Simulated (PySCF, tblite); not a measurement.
**C₅H₁₃B₂Cl₂N: geometry, infrared bands and NMR shifts**

Wanted: the infrared bands and NMR shifts of C₅H₁₃B₂Cl₂N (`C[C@@H]1[C@@H](B(Cl)Cl)[BH2-][N+]1(C)C`), by calculation.

The runs use tblite 0.8.0 and PySCF 2.14.0, with density-fitted response routines of our own; the level of theory stands in each step. All values are computed, except where a source is named. Atoms count from 0, in the outputs and in this text.

## 1. The starting structure

23 atoms, charge 0, multiplicity 1; geometry from: force field or distance geometry start.

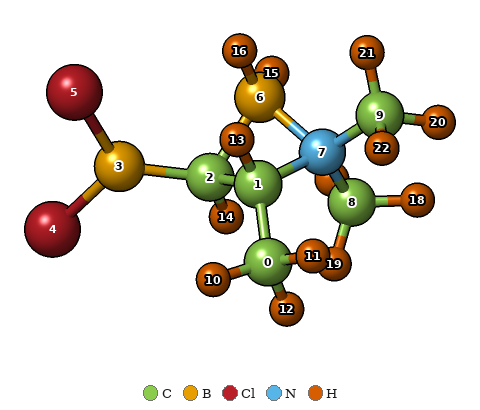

The starting geometry (carbon green, boron amber, chlorine red, nitrogen blue, hydrogen orange), atoms numbered.

## 2. Relaxing the molecule with GFN2-xTB

Job settings and geometry (Å):

```
{"job": {"kind": "relax", "xc": "GFN2-xTB", "basis": "xTB"}, "charge": 0, "multiplicity": 1}
C      0.295600     1.528400    -1.236900
C      0.341700     0.665900    -0.045500
C      1.115200    -0.630500    -0.108800
B      2.640700    -0.560200     0.219900
Cl     3.840100    -1.356500    -0.927300
Cl     3.328800     0.242700     1.721500
B      0.156700    -0.956100     1.138200
N     -0.813300    -0.157600     0.258200
C     -1.269800    -1.010200    -0.816700
C     -1.819300     0.597400     0.961800
H      1.261600     2.062100    -1.357600
H     -0.453600     2.346300    -1.035300
H      0.028000     1.042500    -2.170900
H      0.656500     1.237500     0.867800
H      0.873300    -1.295000    -0.944200
H     -0.106700    -2.091100     1.316100
H      0.455000    -0.320600     2.094800
H     -0.988300    -2.069100    -0.596700
H     -2.383900    -0.916900    -0.853500
H     -0.882400    -0.742600    -1.804300
H     -2.812300     0.181600     0.675500
H     -1.683900     0.568300     2.058000
H     -1.784300     1.660600     0.596000
```

The run is started by

```bash
$ OMP_NUM_THREADS=1 python probes_run.py task.json out
```

The driver reads the jobs from task.json and runs them one after another.

Standard output:

```text
step      E/eV     max force
  0    -866.59648    4.379
  1    -867.15302    1.517
  2    -867.41006    0.997
  3    -867.53473    0.795
  4    -867.60954    0.853
  5    -867.67366    0.666
  6    -867.71982    0.526
  7    -867.76182    0.405
  8    -867.79002    0.373
  9    -867.80727    0.404
 10    -867.82237    0.323
 11    -867.83704    0.271
 12    -867.85124    0.295
 13    -867.86723    0.329
 14    -867.88433    0.309
 15    -867.89955    0.300
 16    -867.91292    0.344
 17    -867.92596    0.353
 18    -867.94013    0.327
 19    -867.95671    0.326
 20    -867.97356    0.282
 21    -867.98894    0.302
 22    -868.00317    0.261
 23    -868.01701    0.318
 24    -868.03164    0.309
 25    -868.04623    0.246
 26    -868.05998    0.230
 27    -868.07235    0.230
 28    -868.08522    0.253
 29    -868.10131    0.267
 30    -868.12005    0.257
 31    -868.13862    0.269
 32    -868.14950    0.400
 33    -868.16148    0.298
 34    -868.17372    0.220
 35    -868.18567    0.158
 36    -868.19228    0.158
 37    -868.19994    0.189
 38    -868.20607    0.152
 39    -868.21084    0.107
 40    -868.21408    0.104
 41    -868.21696    0.109
 42    -868.21972    0.094
 43    -868.22207    0.087
 44    -868.22370    0.081
 45    -868.22489    0.083
 46    -868.22604    0.069
 47    -868.22731    0.083
 48    -868.22860    0.098
 49    -868.22975    0.061
 50    -868.23066    0.054
 51    -868.23132    0.050
 52    -868.23206    0.059
 53    -868.23307    0.079
 54    -868.23430    0.101
 55    -868.23571    0.096
 56    -868.23719    0.081
 57    -868.23869    0.078
 58    -868.24023    0.084
 59    -868.24203    0.092
 60    -868.24448    0.108
 61    -868.24785    0.125
 62    -868.25213    0.150
 63    -868.25701    0.155
 64    -868.26249    0.163
 65    -868.26839    0.155
 66    -868.27402    0.145
 67    -868.27964    0.164
 68    -868.28439    0.269
 69    -868.28322    0.372
 70    -868.29817    0.207
 71    -868.30651    0.172
 72    -868.31619    0.332
 73    -868.32314    0.194
 74    -868.33222    0.186
 75    -868.34273    0.260
 76    -868.34961    0.160
 77    -868.35869    0.158
 78    -868.36686    0.263
 79    -868.37096    0.168
 80    -868.37760    0.129
 81    -868.38577    0.139
 82    -868.39054    0.138
 83    -868.39573    0.110
 84    -868.39891    0.118
 85    -868.40279    0.106
 86    -868.40730    0.152
 87    -868.41180    0.115
 88    -868.41510    0.165
 89    -868.41740    0.094
 90    -868.41950    0.118
 91    -868.42220    0.099
 92    -868.42479    0.118
 93    -868.42712    0.127
 94    -868.42903    0.105
 95    -868.43078    0.075
 96    -868.43219    0.059
 97    -868.43315    0.045
 98    -868.43373    0.052
 99    -868.43410    0.049
100    -868.43442    0.045
101    -868.43470    0.033
102    -868.43493    0.036
103    -868.43513    0.033
104    -868.43534    0.026
105    -868.43554    0.024
106    -868.43574    0.043
107    -868.43592    0.049
108    -868.43610    0.038
109    -868.43624    0.023
110    -868.43635    0.019
111    -868.43644    0.020
112    -868.43652    0.021
113    -868.43661    0.020
114    -868.43669    0.019
115    -868.43677    0.016
116    -868.43686    0.022
117    -868.43697    0.023
118    -868.43710    0.021
119    -868.43723    0.020
120    -868.43734    0.021
121    -868.43744    0.023
122    -868.43752    0.020
123    -868.43759    0.016
124    -868.43764    0.012
125    -868.43767    0.012
126    -868.43770    0.011
127    -868.43773    0.009
```

Along the way: (not every step is listed)

```tsv
step	energy from step 0 (eV)	largest force (eV/Å)
0	0.0000	4.3788
1	-0.5565	1.5169
2	-0.8136	0.9973
3	-0.9382	0.7951
4	-1.0131	0.8528
5	-1.0772	0.6660
6	-1.1233	0.5257
7	-1.1653	0.4054
8	-1.1935	0.3732
19	-1.3602	0.3261
30	-1.5236	0.2569
41	-1.6205	0.1090
52	-1.6356	0.0586
63	-1.6605	0.1553
74	-1.7357	0.1861
85	-1.8063	0.1062
96	-1.8357	0.0587
107	-1.8394	0.0493
118	-1.8406	0.0212
122	-1.8410	0.0203
123	-1.8411	0.0156
124	-1.8412	0.0121
125	-1.8412	0.0122
126	-1.8412	0.0110
127	-1.8412	0.0095
```

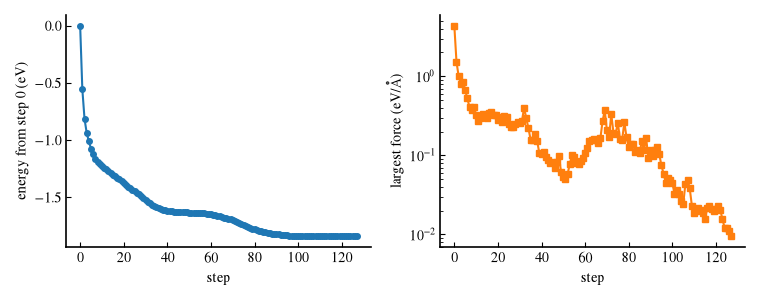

Energy and largest force along the relaxation.

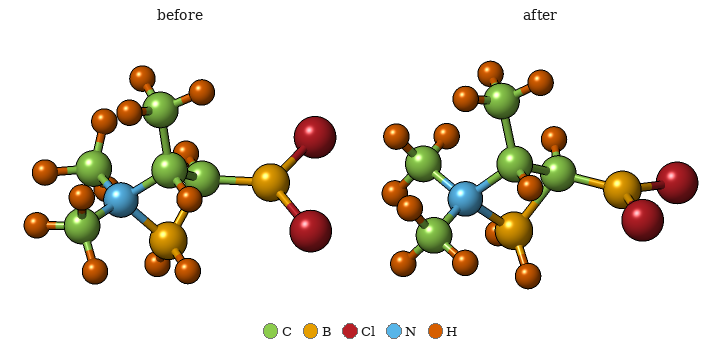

The geometry before (left) and after (right).

Close pairs (by a distance rule), those that changed most:

```tsv
bond	before (Å)	after (Å)	change (Å)
B3–Cl4	1.841	1.732	-0.109
B6–N7	1.534	1.638	+0.104
B3–Cl5	1.837	1.739	-0.097
C2–B6	1.606	1.694	+0.088
C0–C1	1.472	1.519	+0.047
C1–N7	1.451	1.491	+0.041
C0–H11	1.127	1.089	-0.038
C9–H22	1.125	1.093	-0.032
```

The end geometry stands in the next job.

## 3. Infrared spectrum with GFN2-xTB

Job settings and geometry (Å):

```
{"job": {"kind": "ir", "xc": "GFN2-xTB", "basis": "xTB"}, "charge": 0, "multiplicity": 1}
C      0.256270     1.396320    -1.451894
C      0.378924     0.612200    -0.157159
C      1.388153    -0.534278    -0.126990
B      2.763182    -0.328555     0.523491
Cl     4.077476    -1.415508     0.223912
Cl     3.044254     0.945954     1.672870
B      0.233787    -1.301654     0.846381
N     -0.810327    -0.181076     0.267073
C     -1.606321    -0.696002    -0.840119
C     -1.679898     0.499713     1.216718
H      1.168801     1.971777    -1.587582
H     -0.580294     2.092605    -1.417194
H      0.140853     0.743932    -2.313618
H      0.602590     1.307888     0.655636
H      1.439442    -1.042213    -1.089659
H     -0.072488    -2.397053     0.532721
H      0.384618    -1.129081     2.005485
H     -2.310460    -1.432361    -0.455346
H     -2.161864     0.102164    -1.337381
H     -0.958099    -1.190499    -1.557570
H     -2.433077    -0.196885     1.582886
H     -1.092444     0.844268     2.064365
H     -2.177829     1.355330     0.753051
```

Standard output:

```text
mode    cm-1     km/mol
  1      43.6      0.12
  2      57.4      0.85
  3      95.5      3.15
  4     137.1      1.93
  5     190.4      2.08
  6     205.2      1.73
  7     228.8      0.10
  8     264.6      3.05
  9     289.1      0.14
 10     302.5      0.60
 11     321.4      1.45
 12     340.3      1.72
 13     374.7      2.12
 14     434.2      5.82
 15     455.9      2.76
 16     492.7      6.38
 17     517.4      4.01
 18     596.9     33.18
 19     666.6     58.37
 20     735.4     50.24
 21     780.4     15.26
 22     794.6    128.06
 23     845.8     62.28
 24     887.9     30.25
 25     930.8     14.64
 26     999.1     38.96
 27    1026.0    137.88
 28    1030.6      8.04
 29    1043.1     63.92
 30    1065.8     16.61
 31    1089.3     49.06
 32    1110.5     65.32
 33    1118.2     44.88
 34    1163.1    138.30
 35    1184.9      9.00
 36    1194.4     15.47
 37    1230.3     44.12
 38    1253.5      8.39
 39    1257.1     34.07
 40    1327.1     18.09
 41    1348.9     24.65
 42    1403.2      5.15
 43    1408.6     11.51
 44    1423.9      2.80
 45    1465.8      4.21
 46    1477.3      6.11
 47    1478.9      4.24
 48    1489.1     10.91
 49    1496.1      5.89
 50    1506.6      7.35
 51    2543.8    121.26
 52    2552.4    178.75
 53    2957.6     16.97
 54    2968.7     27.93
 55    2978.7     39.04
 56    2981.9     39.81
 57    3017.3     50.66
 58    3020.9      5.23
 59    3025.7     30.39
 60    3042.4     17.26
 61    3046.1     17.34
 62    3052.0     12.86
 63    3059.7     16.32
```

Which atoms move in the most intense modes:

```tsv
cm⁻¹	km/mol	atoms
795	128.1	C2 35 %, B6 28 %, H16 15 %
846	62.3	C1 19 %, N7 15 %, H10 10 %
1026	137.9	H16 48 %, H15 25 %, B6 14 %
1043	63.9	H14 43 %, C2 16 %
1110	65.3	B3 29 %, C1 20 %, C2 14 %, C0 11 %
1163	138.3	H13 25 %, C2 25 %, C1 20 %, H14 10 %
2544	121.3	H16 81 %, H15 14 %
2552	178.8	H15 79 %, H16 11 %
```

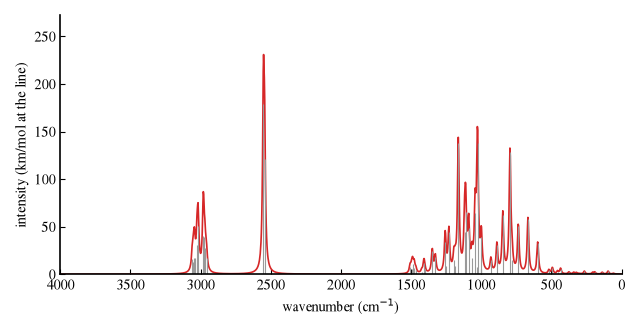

The infrared spectrum from these modes, unscaled. Lines are broadened to a width of 14 cm⁻¹ (Lorentzian).

## 4. NMR shieldings: PBE0/pcSseg-1

The job, as its differences from that of step 3:

```diff
@@ -1,2 +1,2 @@
-{"job": {"kind": "ir", "xc": "GFN2-xTB", "basis": "xTB"}, "charge": 0, "multiplicity": 1}
+{"job": {"kind": "nmr", "xc": "PBE0", "basis": "pcSseg-1"}, "charge": 0, "multiplicity": 1}
 C      0.256270     1.396320    -1.451894
```

Level: GIAO PBE0/pcSseg-1 NMR shielding, non-relativistic, gas phase.

Standard output:

```text
coarse grid: 19976 points
cycle   1  E = -1222.4171837458  dE =  1.266e+00  |g| = 5.179e-01  |ddm| = 4.163e+00
cycle   2  E = -1222.4098167345  dE =  7.367e-03  |g| = 5.789e-01  |ddm| = 1.034e+00
cycle   3  E = -1222.4905699166  dE = -8.075e-02  |g| = 6.989e-02  |ddm| = 5.093e-01
cycle   4  E = -1222.4915407769  dE = -9.709e-04  |g| = 2.834e-02  |ddm| = 9.159e-02
cycle   5  E = -1222.4917000490  dE = -1.593e-04  |g| = 7.068e-03  |ddm| = 2.621e-02
cycle   6  E = -1222.4917111487  dE = -1.110e-05  |g| = 2.282e-03  |ddm| = 8.869e-03
cycle   7  E = -1222.4917123024  dE = -1.154e-06  |g| = 6.863e-04  |ddm| = 2.566e-03
final grid: 182776 points
cycle   8  E = -1222.5460683474  dE = -1.101e-04  |g| = 1.027e-02  |ddm| = 5.395e-02
cycle   9  E = -1222.5460615594  dE =  6.788e-06  |g| = 1.117e-02  |ddm| = 2.030e-02
cycle  10  E = -1222.5460945623  dE = -3.300e-05  |g| = 1.523e-03  |ddm| = 1.198e-02
cycle  11  E = -1222.5460950368  dE = -4.745e-07  |g| = 4.329e-04  |ddm| = 1.977e-03
cycle  12  E = -1222.5460950763  dE = -3.951e-08  |g| = 9.287e-05  |ddm| = 3.566e-04
cycle  13  E = -1222.5460950778  dE = -1.489e-09  |g| = 3.524e-05  |ddm| = 1.075e-04
cycle  14  E = -1222.5460950781  dE = -2.599e-10  |g| = 8.808e-06  |ddm| = 3.519e-05
converged SCF energy = -1222.5460950781

GIAO shielding tensors (ppm)
atom      isotropic    diamagn.    paramagn.     s11        s22        s33       span
  0 C      168.906     248.277     -79.372    159.053    160.496    187.167     28.114
  1 C      119.873     251.844    -131.971     95.882    105.723    158.013     62.131
  2 C      149.623     258.554    -108.931    114.950    147.127    186.792     71.842
  3 B       41.398     190.497    -149.099    -13.268     53.788     83.673     96.941
  4 Cl     717.051    1146.449    -429.398    470.138    791.962    889.052    418.914
  5 Cl     747.588    1148.368    -400.780    495.619    808.518    938.626    443.007
  6 B      109.404     191.707     -82.303     91.595    103.213    133.402     41.807
  7 N      218.959     326.115    -107.156    188.979    227.494    240.404     51.425
  8 C      143.514     248.916    -105.402    118.294    133.384    178.862     60.568
  9 C      135.869     247.341    -111.472     99.769    123.220    184.619     84.850
 10 H       30.651      29.836       0.815     25.988     29.124     36.839     10.851
 11 H       30.572      31.273      -0.702     25.876     27.970     37.870     11.994
 12 H       30.693      31.739      -1.047     27.136     29.375     35.567      8.431
 13 H       27.651      35.496      -7.844     24.974     25.862     32.118      7.145
 14 H       29.867      34.583      -4.716     25.249     31.164     33.187      7.938
 15 H       29.130      32.409      -3.279     25.402     29.161     32.827      7.425
 16 H       29.211      32.629      -3.418     25.258     30.425     31.950      6.692
 17 H       29.455      30.546      -1.091     25.713     26.668     35.984     10.271
 18 H       29.803      31.556      -1.753     25.606     27.695     36.107     10.500
 19 H       28.880      32.249      -3.370     24.551     27.560     34.528      9.977
 20 H       29.321      29.921      -0.601     25.105     26.584     36.273     11.168
 21 H       29.074      31.131      -2.057     24.288     28.192     34.743     10.455
 22 H       29.369      30.956      -1.587     25.514     26.558     36.035     10.521
```

It took 76 s on 1 thread of Arm Neoverse V1, shared host; peak memory 1.2 GiB.

Shifts follow as δ = σ(reference) − σ, with reference shieldings (ppm) from runs at the same level and on the same kind of geometry: ¹H TMS 31.72, ¹³C TMS 186.9, ¹⁵N NH3 267.7, ¹¹B BF3·OEt2 100.1, ³⁵Cl HCl 950. The references are single molecules in the gas phase, so shifts against H2O, NH3, PH3, H3PO4 or CFCl3 are not on the usual liquid scales and can be off by tens of ppm. Atoms listed in one row are averaged.

```tsv
atoms	environment	σ (ppm)	δ (ppm)	δ scaled to CDCl3
C1	sp3 CH bonded to N	119.9	67.1	63.5
C9	methyl carbon bonded to N	135.9	51.1	47.9
C8	methyl carbon bonded to N	143.5	43.4	40.5
C2	sp3 CH bonded to 2 B	149.6	37.3	34.5
C0	methyl carbon	168.9	18.0	15.7
H13	hydrogen on an sp3 CH bonded to N	27.65	4.07	3.94
H15	hydrogen on a boron bonded to C, N, in a 4-membered ring	29.13	2.59	–
H16	hydrogen on a boron bonded to C, N, in a 4-membered ring	29.21	2.51	–
H20, H21, H22	hydrogen on a methyl carbon bonded to N	29.25	2.46	2.43
H17, H18, H19	hydrogen on a methyl carbon bonded to N	29.38	2.34	2.31
H14	hydrogen on an sp3 CH bonded to 2 B	29.87	1.85	1.85
H10, H11, H12	hydrogen on a methyl carbon	30.64	1.08	1.12
B3	boron bonded to C, 2 Cl	41.4	58.7	–
B6	boron bonded to C, N, 2 H, in a 4-membered ring	109.4	-9.3	–
Cl4, Cl5	chlorine bonded to B	732	217	–
N7	donor nitrogen of a Lewis adduct	219.0	48.8	–
```

The scaled column applies a straight-line fit of computed shieldings to shifts measured in CDCl3, with any fitted terms for Cl, Br or S neighbours (root-mean-square error 0.16 ppm for H, 1.9 ppm for C).

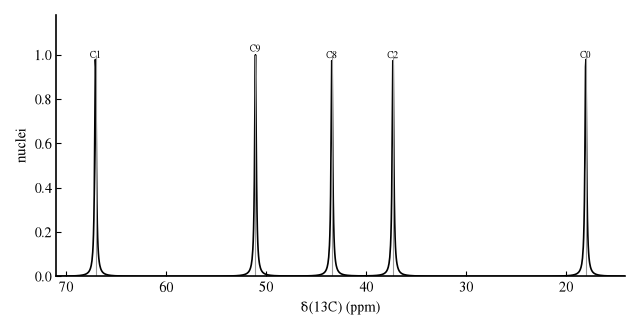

¹³C lines at the computed shifts, without couplings. Lines are broadened to a width of 0.20 ppm (Lorentzian).

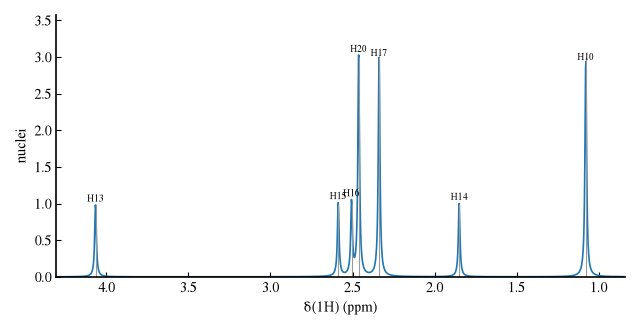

¹H lines at the computed shifts, without couplings. Lines are broadened to a width of 0.01 ppm (Lorentzian).

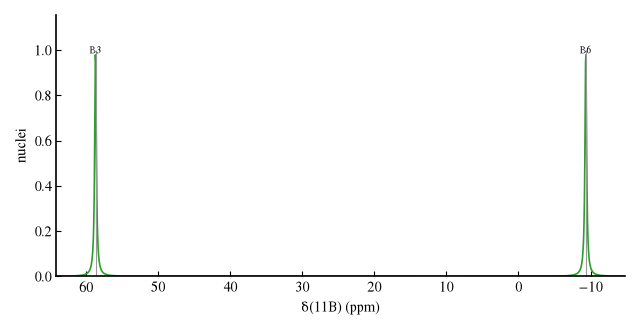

¹¹B lines at the computed shifts, without couplings. Lines are broadened to a width of 0.27 ppm (Lorentzian).

The run also stored atomic charges by several schemes (e):

```tsv
atoms	Mulliken	IAO	Hirshfeld	ESP fit
C0	-0.17	-0.43	-0.12	-0.61
C1	-0.13	0.02	0.03	0.46
C2	-0.50	-0.40	-0.19	-0.14
B3	0.51	0.14	0.15	0.12
Cl4, Cl5	-0.21	-0.08	-0.08	-0.14
B6	0.08	-0.16	-0.01	0.13
N7	-0.66	-0.04	0.04	0.02
C8	-0.07	-0.30	-0.05	-0.54
C9	-0.06	-0.31	-0.05	-0.46
```

Mulliken charges:

C0 -0.17; C1 -0.13; C2 -0.50; B3 0.51; Cl4 -0.21; Cl5 -0.22; B6 0.08; N7 -0.66; C8 -0.07; C9 -0.06; H10 0.14; H11 0.11; H12 0.11; H13 0.13; H14 0.13; H15 -0.01; H16 0.00; H17 0.14; H18 0.12; H19 0.15; H20 0.13; H21 0.15; H22 0.12

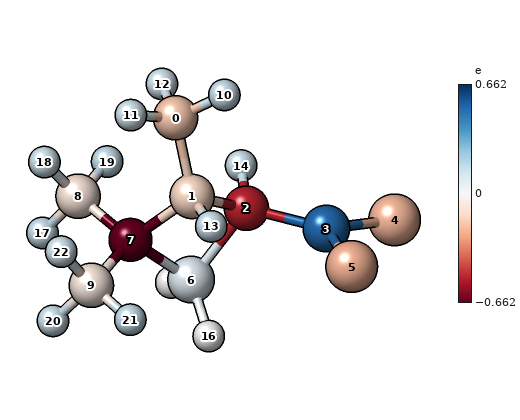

Mulliken charges, as colours on the atoms.

Mayer bond orders: C0–C1 1.07, C1–C2 0.97, C2–B3 1.10, B3–Cl4 1.14, B3–Cl5 1.10, C2–B6 0.77, B6–N7 0.59, N7–C8 0.92, N7–C9 0.92, N7–C1 0.82.

Ring of atoms C1, C2, B6, N7: NICS(0) -7.1, NICS(1) -2.2, NICS(1)zz 1.4 ppm (means of both faces).

## 5. Summary of results

| quantity | value |
| --- | --- |
| strongest single infrared mode (GFN2-xTB) | 2552 cm⁻¹, 179 km/mol |
| zero-point energy (GFN2-xTB) | 115.5 kcal/mol |
| ¹³C shifts against TMS (PBE0/pcSseg-1) | 67.1, 51.1, 43.4, 37.3, 18.0 ppm |
| ¹H shifts against TMS (PBE0/pcSseg-1, means over atoms taken as alike) | 4.07, 2.59, 2.51, 2.46, 2.34, 1.85, 1.08 ppm |
| ¹¹B shifts against BF3·OEt2 (PBE0/pcSseg-1) | 58.7, -9.3 ppm |
| ³⁵Cl shifts against HCl (PBE0/pcSseg-1, means over atoms taken as alike) | 217 ppm |
| ¹⁵N shifts against NH3 (PBE0/pcSseg-1) | 48.8 ppm |

Over 127 steps the energy fell by 1.841 eV; of the close pairs, B3–Cl4 changed most, 1.841 to 1.732 Å. All 63 modes are real, so the xTB geometry is a minimum. The strongest single mode, at 2552 cm⁻¹, moves mainly H15. GFN2-xTB is a fitted tight-binding method: band positions and strengths are rough. Its intensities can rank the bands wrongly. The most deshielded carbon is C1 (sp3 CH bonded to N), at 67.1 ppm: pulled downfield by the heteroatom. H13 (hydrogen on an sp3 CH bonded to N) lies farthest downfield among hydrogen, at 4.07 ppm; its carbon carries N, an electronegative neighbour. At PBE0/pcSseg-1: The largest span, 431 ppm, is at Cl4, Cl5, where the paramagnetic term is -415 ppm.
